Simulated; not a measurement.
# ZrCl2F2: geometry relaxation

The run: geometry relaxation of ZrCl2F2. Method and program: CCSD(T)/ANO-RCC-VDZ, RHF, sfX2C.

The geometry comes from this level: GFN2-xTB. Figures and captions count atoms from 1; the log counts them from 0 in places.

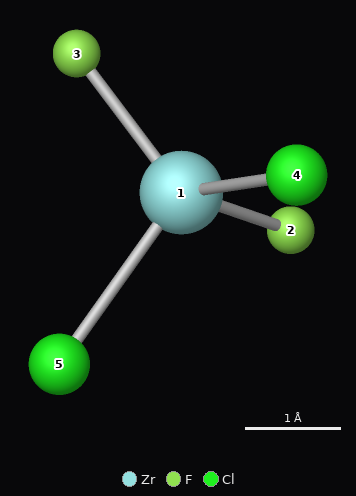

Figure 1. The structure as given in the input (ball-and-stick view, seen at a tilt; atoms are numbered from 1 in the order of the input). Sticks mark near contacts.

### Input
```yaml
crystal:
  periodic: [false, false, false]
  atoms:
    - {symbol: Zr, position_ang: [0.155890, -0.000180, 0.108940]}
    - {symbol: F, position_ang: [-0.009750, -0.015620, 1.937010]}
    - {symbol: F, position_ang: [1.816780, 0.013230, -0.672320]}
    - {symbol: Cl, position_ang: [-0.989140, 1.769670, -0.672600]}
    - {symbol: Cl, position_ang: [-0.973780, -1.767090, -0.701030]}
basis:
  gaussian: {orbitals: ANO-RCC-VDZ.json}
output: {orbitals: {seedname: orbitals}}
correlation: {method: ccsd_t, electrons: outside_noble_gas}
accuracy: low
relax: {}
```

Launch command:
```bash
dft run in.yaml --threads 1 --pin off --max-ram 3480MiB --events-out events.jsonl --progress --plain --runs-dir runs
```

### What the program printed
```
The last accepted step is kept in runs//last_step.txt (removed where the run ends without a failure and the disk answers)
Functional definition: HF
  name "HF"
  exchange = exact_x
  correlation = 0
1326 factors; integrals over basis functions are off by at most 4.4e-5 eV
mean field evaluation 1: about -128362.2001 eV, gradient 4.6e1 eV
mean field evaluation 2: about -128362.2070 eV, gradient 4.6e1 eV
mean field evaluation 4: about -128367.1554 eV, gradient 1.7e0 eV
mean field evaluation 8: about -128367.1697 eV, gradient 4.9e-2 eV
mean field evaluation 16: about -128367.1590 eV, gradient 7.3e-1 eV
mean field -128367.16971017 eV, -4717.4064764561 hartree, gradient 2.1e-6 eV, S^2 0.000000; 0 other end points of the search recorded, 0 dependent functions left out
30 core orbitals not correlated: weight in the atoms' cores, before any rotation towards them, 0.680 or more for the frozen orbitals, at most 0.310 for the correlated occupied ones
reference -128367.16971017 eV, -4717.4064764561 hartree; 16, 16 occupied and 34, 34 virtual orbitals, 1326 factors
second order -11.28993738 eV of doubles, -0.00000000 eV of singles
cycle   1  -10.21763271 eV  change     1.1e0 eV  update   1.9e-1
cycle   2  -10.86083121 eV  change   -6.4e-1 eV  update   7.3e-2
cycle   3  -10.91822322 eV  change   -5.7e-2 eV  update   2.5e-2
cycle   4  -10.92479362 eV  change   -6.6e-3 eV  update   5.4e-3
cycle   5  -10.92365948 eV  change    1.1e-3 eV  update   1.7e-3
cycle   6  -10.92422881 eV  change   -5.7e-4 eV  update   6.5e-4
cycle   7  -10.92388451 eV  change    3.4e-4 eV  update   2.1e-4
cycle   8  -10.92379754 eV  change    8.7e-5 eV  update   5.3e-5
cycle   9  -10.92380235 eV  change   -4.8e-6 eV  update   1.5e-5
cycle  10  -10.92381334 eV  change   -1.1e-5 eV  update   4.5e-6
perturbative correction -0.48615920 eV, -0.0178660209 hartree
the calculation of the forces begins
relax step   1: F+E_penalty+E_count = -128378.57968271 eV  Δ(F+E_penalty+E_count) = +0.000e0 eV  max|allowed force component| = 4.080e0 eV/Å  Δτ_max = 0.0000 Å  (48 SCF iters, accepted)
these checks for a lower state are left out or cut short: starts, cluster_reference, orbital_swaps, neighbouring_geometries, increment
1326 factors; integrals over basis functions are off by at most 6.6e-5 eV
mean field -128367.93220292 eV, -4717.4344975478 hartree, gradient 1.7e-6 eV, S^2 0.000000; 0 other end points of the search recorded, 0 dependent functions left out
30 core orbitals not correlated: weight in the atoms' cores, before any rotation towards them, 0.793 or more for the frozen orbitals, at most 0.201 for the correlated occupied ones
reference -128367.93220292 eV, -4717.4344975478 hartree; 16, 16 occupied and 34, 34 virtual orbitals, 1326 factors
second order -11.43594840 eV of doubles, -0.00000000 eV of singles
cycle   1  -10.24453859 eV  change     1.2e0 eV  update   2.1e-1
cycle   2  -10.97498718 eV  change   -7.3e-1 eV  update   9.3e-2
cycle   3  -11.03742242 eV  change   -6.2e-2 eV  update   3.3e-2
cycle   4  -11.04365151 eV  change   -6.2e-3 eV  update   7.7e-3
cycle   5  -11.04172030 eV  change    1.9e-3 eV  update   2.6e-3
cycle   6  -11.04267719 eV  change   -9.6e-4 eV  update   1.2e-3
cycle   7  -11.04220953 eV  change    4.7e-4 eV  update   3.9e-4
cycle   8  -11.04206517 eV  change    1.4e-4 eV  update   1.2e-4
cycle   9  -11.04206179 eV  change    3.4e-6 eV  update   3.5e-5
cycle  10  -11.04209192 eV  change   -3.0e-5 eV  update   1.4e-5
cycle  11  -11.04208980 eV  change    2.1e-6 eV  update   5.6e-6
perturbative correction -0.53227334 eV, -0.0195606844 hartree
the calculation of the forces begins
relax step   2: F+E_penalty+E_count = -128379.50656606 eV  Δ(F+E_penalty+E_count) = -9.269e-1 eV  max|allowed force component| = 8.911e-1 eV/Å  Δτ_max = 0.1948 Å  (45 SCF iters, accepted)
these checks for a lower state are left out or cut short: starts, cluster_reference, orbital_swaps, neighbouring_geometries, increment
1326 factors; integrals over basis functions are off by at most 6.5e-5 eV
mean field evaluation 32: about -128367.9492 eV, gradient 9.3e-2 eV
mean field -128367.95666807 eV, -4717.4353966256 hartree, gradient 1.6e-6 eV, S^2 0.000000; 0 other end points of the search recorded, 0 dependent functions left out
30 core orbitals not correlated: weight in the atoms' cores, before any rotation towards them, 0.809 or more for the frozen orbitals, at most 0.186 for the correlated occupied ones
reference -128367.95666807 eV, -4717.4353966256 hartree; 16, 16 occupied and 34, 34 virtual orbitals, 1326 factors
second order -11.44776338 eV of doubles, -0.00000000 eV of singles
cycle   1  -10.24948044 eV  change     1.2e0 eV  update   2.1e-1
cycle   2  -10.98132795 eV  change   -7.3e-1 eV  update   9.4e-2
cycle   3  -11.04380426 eV  change   -6.2e-2 eV  update   3.3e-2
cycle   4  -11.05100956 eV  change   -7.2e-3 eV  update   8.0e-3
cycle   5  -11.04893498 eV  change    2.1e-3 eV  update   2.6e-3
cycle   6  -11.04986420 eV  change   -9.3e-4 eV  update   1.2e-3
cycle   7  -11.04944061 eV  change    4.2e-4 eV  update   3.8e-4
cycle   8  -11.04929101 eV  change    1.5e-4 eV  update   1.1e-4
cycle   9  -11.04928649 eV  change    4.5e-6 eV  update   3.2e-5
cycle  10  -11.04931332 eV  change   -2.7e-5 eV  update   1.1e-5
cycle  11  -11.04931237 eV  change    9.6e-7 eV  update   4.5e-6
perturbative correction -0.53253102 eV, -0.0195701539 hartree
the calculation of the forces begins
relax step   3: F+E_penalty+E_count = -128379.53851146 eV  Δ(F+E_penalty+E_count) = -3.195e-2 eV  max|allowed force component| = 4.973e-2 eV/Å  Δτ_max = 0.0600 Å  (45 SCF iters, accepted)
these checks for a lower state are left out or cut short: starts, cluster_reference, orbital_swaps, neighbouring_geometries, increment
1326 factors; integrals over basis functions are off by at most 6.4e-5 eV
mean field -128367.95939503 eV, -4717.4354968395 hartree, gradient 1.6e-6 eV, S^2 0.000000; 0 other end points of the search recorded, 0 dependent functions left out
30 core orbitals not correlated: weight in the atoms' cores, before any rotation towards them, 0.810 or more for the frozen orbitals, at most 0.186 for the correlated occupied ones
reference -128367.95939503 eV, -4717.4354968395 hartree; 16, 16 occupied and 34, 34 virtual orbitals, 1326 factors
second order -11.44695081 eV of doubles, -0.00000000 eV of singles
cycle   1  -10.24864993 eV  change     1.2e0 eV  update   2.1e-1
cycle   2  -10.98008296 eV  change   -7.3e-1 eV  update   9.4e-2
cycle   3  -11.04253305 eV  change   -6.2e-2 eV  update   3.3e-2
cycle   4  -11.04985459 eV  change   -7.3e-3 eV  update   8.0e-3
cycle   5  -11.04776494 eV  change    2.1e-3 eV  update   2.6e-3
cycle   6  -11.04868581 eV  change   -9.2e-4 eV  update   1.2e-3
cycle   7  -11.04826866 eV  change    4.2e-4 eV  update   3.7e-4
cycle   8  -11.04811904 eV  change    1.5e-4 eV  update   1.1e-4
cycle   9  -11.04811472 eV  change    4.3e-6 eV  update   3.1e-5
cycle  10  -11.04814091 eV  change   -2.6e-5 eV  update   1.1e-5
cycle  11  -11.04814029 eV  change    6.3e-7 eV  update   4.3e-6
perturbative correction -0.53212759 eV, -0.0195553283 hartree
the calculation of the forces begins
relax step   4: F+E_penalty+E_count = -128379.53966291 eV  Δ(F+E_penalty+E_count) = -1.151e-3 eV  max|allowed force component| = 2.832e-2 eV/Å  Δτ_max = 0.0215 Å  (37 SCF iters, accepted)
these checks for a lower state are left out or cut short: starts, cluster_reference, orbital_swaps, neighbouring_geometries, increment
1326 factors; integrals over basis functions are off by at most 6.4e-5 eV
mean field -128367.96047578 eV, -4717.4355365563 hartree, gradient 2.4e-6 eV, S^2 0.000000; 0 other end points of the search recorded, 0 dependent functions left out
30 core orbitals not correlated: weight in the atoms' cores, before any rotation towards them, 0.809 or more for the frozen orbitals, at most 0.186 for the correlated occupied ones
reference -128367.96047578 eV, -4717.4355365563 hartree; 16, 16 occupied and 34, 34 virtual orbitals, 1326 factors
second order -11.44594883 eV of doubles, -0.00000000 eV of singles
cycle   1  -10.24813011 eV  change     1.2e0 eV  update   2.1e-1
cycle   2  -10.97926064 eV  change   -7.3e-1 eV  update   9.3e-2
cycle   3  -11.04169221 eV  change   -6.2e-2 eV  update   3.3e-2
cycle   4  -11.04900066 eV  change   -7.3e-3 eV  update   8.0e-3
cycle   5  -11.04691581 eV  change    2.1e-3 eV  update   2.6e-3
cycle   6  -11.04783532 eV  change   -9.2e-4 eV  update   1.2e-3
cycle   7  -11.04741841 eV  change    4.2e-4 eV  update   3.7e-4
cycle   8  -11.04726905 eV  change    1.5e-4 eV  update   1.1e-4
cycle   9  -11.04726477 eV  change    4.3e-6 eV  update   3.1e-5
cycle  10  -11.04729086 eV  change   -2.6e-5 eV  update   1.1e-5
cycle  11  -11.04729025 eV  change    6.1e-7 eV  update   4.3e-6
perturbative correction -0.53193557 eV, -0.0195482715 hartree
the calculation of the forces begins
relax step   5: F+E_penalty+E_count = -128379.53970160 eV  Δ(F+E_penalty+E_count) = -3.868e-5 eV  max|allowed force component| = 5.862e-3 eV/Å  Δτ_max = 0.0019 Å  (29 SCF iters, accepted)
1326 factors; integrals over basis functions are off by at most 6.4e-5 eV
mean field evaluation 64: about -128367.9593 eV, gradient 7.5e-1 eV
mean field -128367.96047578 eV, -4717.4355365563 hartree, gradient 2.4e-6 eV, S^2 0.000000; 1 other end points of the search recorded, 0 dependent functions left out
30 core orbitals not correlated: weight in the atoms' cores, before any rotation towards them, 0.809 or more for the frozen orbitals, at most 0.186 for the correlated occupied ones
reference -128367.96047578 eV, -4717.4355365563 hartree; 16, 16 occupied and 34, 34 virtual orbitals, 1326 factors
second order -11.44594883 eV of doubles, -0.00000000 eV of singles
cycle   1  -10.24813011 eV  change     1.2e0 eV  update   2.1e-1
cycle   2  -10.97926064 eV  change   -7.3e-1 eV  update   9.3e-2
cycle   3  -11.04169221 eV  change   -6.2e-2 eV  update   3.3e-2
cycle   4  -11.04900066 eV  change   -7.3e-3 eV  update   8.0e-3
cycle   5  -11.04691580 eV  change    2.1e-3 eV  update   2.6e-3
cycle   6  -11.04783532 eV  change   -9.2e-4 eV  update   1.2e-3
cycle   7  -11.04741841 eV  change    4.2e-4 eV  update   3.7e-4
cycle   8  -11.04726906 eV  change    1.5e-4 eV  update   1.1e-4
cycle   9  -11.04726477 eV  change    4.3e-6 eV  update   3.1e-5
cycle  10  -11.04729085 eV  change   -2.6e-5 eV  update   1.1e-5
cycle  11  -11.04729024 eV  change    6.0e-7 eV  update   4.3e-6
```

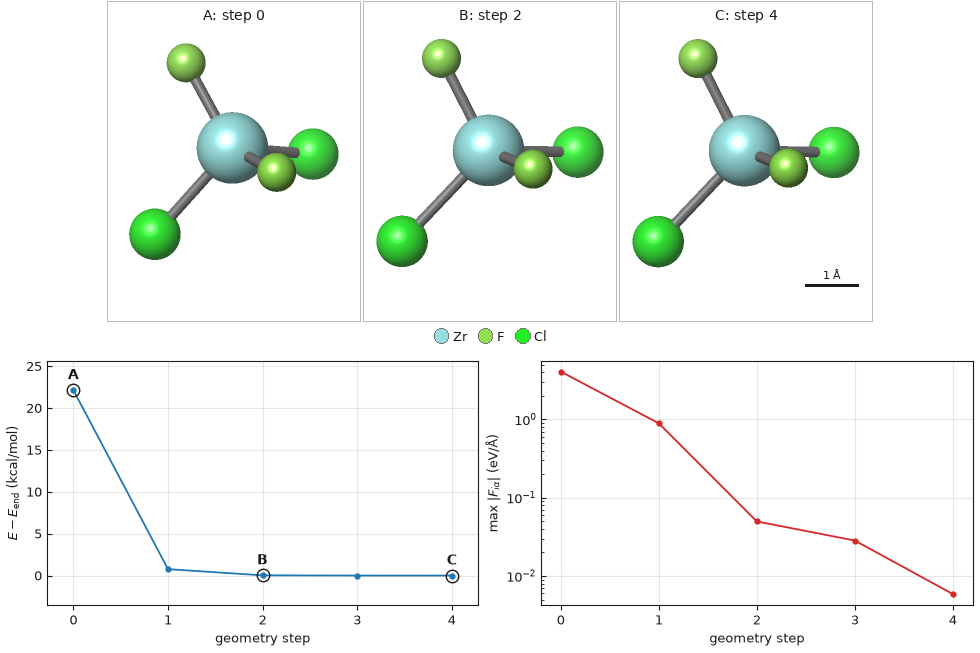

Figure 2. Frames of the relaxation (ball-and-stick view, seen at a tilt) above the curves, on which the letters mark them (the first geometry is step 0 here and step 1 in the log).

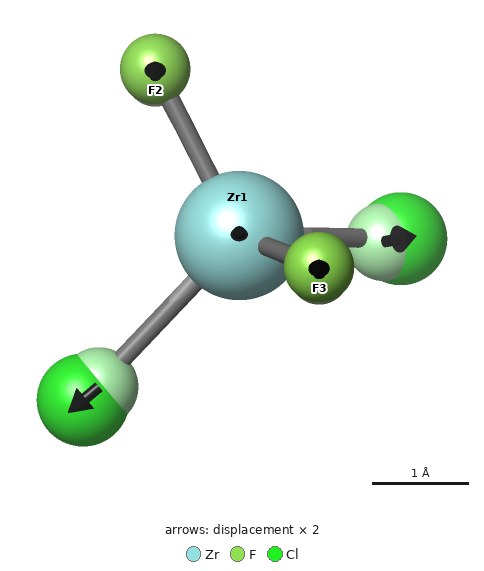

Figure 3. Start (faint) and end (solid) with the displacements as black arrows, magnified 2 times (ball-and-stick view, seen at a tilt). The two geometries are laid on each other by the best rigid fit. The energy falls by 22.1 kcal/mol in 4 geometry steps. Largest force component: 4.1 eV/Å at the start, 0.0059 eV/Å at the end. The largest moves after the best rigid fit, 0.22 Å, are those of Cl4 and Cl5. By element the largest moves are Cl 0.22 Å, F 0.13 Å, Zr 0.08 Å. Among the contacts that change: Zr1–Cl4 2.248 → 2.408 Å, Zr1–F2 1.836 → 1.948 Å. Among the angles that change: F2–Zr1–F3 120.4° → 109.7°, Cl4–Zr1–Cl5 103.7° → 109.4°. (Atoms are counted from 1 in the order of the input.)

```
perturbative correction -0.53193557 eV, -0.0195482717 hartree
the calculation of the forces begins
Total energy: -128379.53970160 eV, -4717.8610652563 hartree
Relativity: scalar
Atom 0 at     0.088554    -0.000113     0.061979 Å, force     0.005862    -0.000006     0.004109 eV/Å
Atom 1 at     0.093915    -0.015753     2.010198 Å, force     0.000013     0.000038    -0.004779 eV/Å
Atom 2 at     1.920864     0.013140    -0.600055 Å, force    -0.004478    -0.000033     0.001647 eV/Å
Atom 3 at    -1.060173     1.966962    -0.720258 Å, force    -0.000708     0.002112    -0.000471 eV/Å
Atom 4 at    -1.043159    -1.964226    -0.751863 Å, force    -0.000690    -0.002111    -0.000506 eV/Å
Dipole moment:    -0.046073     0.000059    -0.032246 e Å
```

### Trajectory as extended XYZ (Å, eV, eV/Å), 5 frames, from step=1 to step=5
```
5
Properties=species:S:1:pos:R:3:forces:R:3 step=1 energy=-128378.57968
Zr    0.1559   -0.0002    0.1089   -0.5910   0.0012  -0.4089
F    -0.0097   -0.0156    1.9370   -0.0636  -0.0331   4.0799
F     1.8168    0.0132   -0.6723    3.8158   0.0282  -1.4586
Cl   -0.9891    1.7697   -0.6726   -1.5921   2.6978  -1.0845
Cl   -0.9738   -1.7671   -0.7010   -1.5690  -2.6940  -1.1280
5
Properties=species:S:1:pos:R:3:forces:R:3 step=2 energy=-128379.50657
Zr    0.1449   -0.0002    0.1014   -0.8911   0.0011  -0.6223
F     0.0388   -0.0162    2.0355    0.1412  -0.0020   0.3242
F     1.9258    0.0136   -0.6604    0.3537   0.0014   0.0212
Cl   -1.0632    1.9428   -0.7226    0.1991  -0.2230   0.1367
Cl   -1.0464   -1.9400   -0.7538    0.1971   0.2224   0.1403
5
Properties=species:S:1:pos:R:3:forces:R:3 step=3 energy=-128379.53851
Zr    0.0957   -0.0001    0.0670   -0.0380   0.0001  -0.0263
F     0.0737   -0.0159    2.0169    0.0394   0.0005  -0.0375
F     1.9202    0.0133   -0.6214   -0.0215  -0.0005   0.0497
Cl   -1.0533    1.9685   -0.7154    0.0102  -0.0249   0.0069
Cl   -1.0363   -1.9658   -0.7471    0.0100   0.0248   0.0072
5
Properties=species:S:1:pos:R:3:forces:R:3 step=4 energy=-128379.53966
Zr    0.0888   -0.0001    0.0622    0.0283   0.0000   0.0199
F     0.0944   -0.0158    2.0113   -0.0012   0.0002  -0.0268
F     1.9221    0.0131   -0.6000   -0.0255  -0.0002   0.0081
Cl   -1.0612    1.9655   -0.7210   -0.0008   0.0054  -0.0005
Cl   -1.0442   -1.9628   -0.7526   -0.0008  -0.0054  -0.0006
5
Properties=species:S:1:pos:R:3:forces:R:3 step=5 energy=-128379.53970
Zr    0.0886   -0.0001    0.0620    0.0059   0.0000   0.0041
F     0.0939   -0.0158    2.0102    0.0000   0.0000  -0.0048
F     1.9209    0.0131   -0.6001   -0.0045   0.0000   0.0016
Cl   -1.0602    1.9670   -0.7203   -0.0007   0.0021  -0.0005
Cl   -1.0432   -1.9642   -0.7519   -0.0007  -0.0021  -0.0005
```

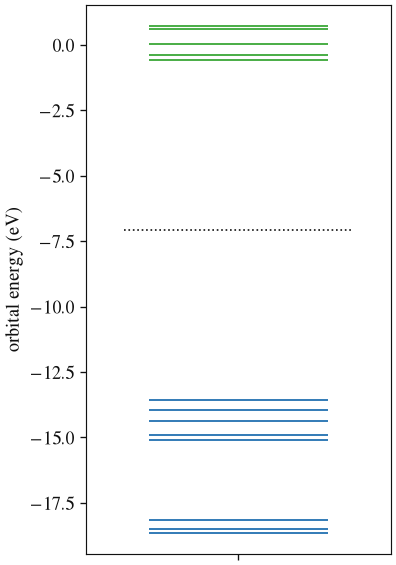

Figure 4. Orbital energies near the frontier (SCF reference); the dotted line parts filled from empty levels, and levels within 0.02 eV of each other stand side by side. Highest filled −13.56 eV, lowest empty −0.59 eV, 12.97 eV apart.

### Key numbers

| quantity | value |
| --- | --- |
| outcome | converged |
| total energy | −4717.861065 hartree |
| SCF energy | −4717.435537 hartree |
| MP2 energy | −4717.856167 hartree |
| CCSD energy | −4717.841517 hartree |
| correlation energy | −0.425529 hartree |
| (T) correction | −0.019548 hartree |
| basis functions | 80 |
| largest force | 0.007 eV/Å |
| T1 diagnostic | 0.024 |
| SCF solution under orbital rotations | stable |
| HOMO of the SCF reference | −13.56 eV |
| LUMO of the SCF reference | −0.59 eV |
| hardware | 1 thread of Intel Xeon @ 2.70GHz, 189 GiB of memory available, shared host |
| wall time | 5.2 min |
| peak memory | 0.35 GiB |

### Remarks

The input asks for low accuracy.
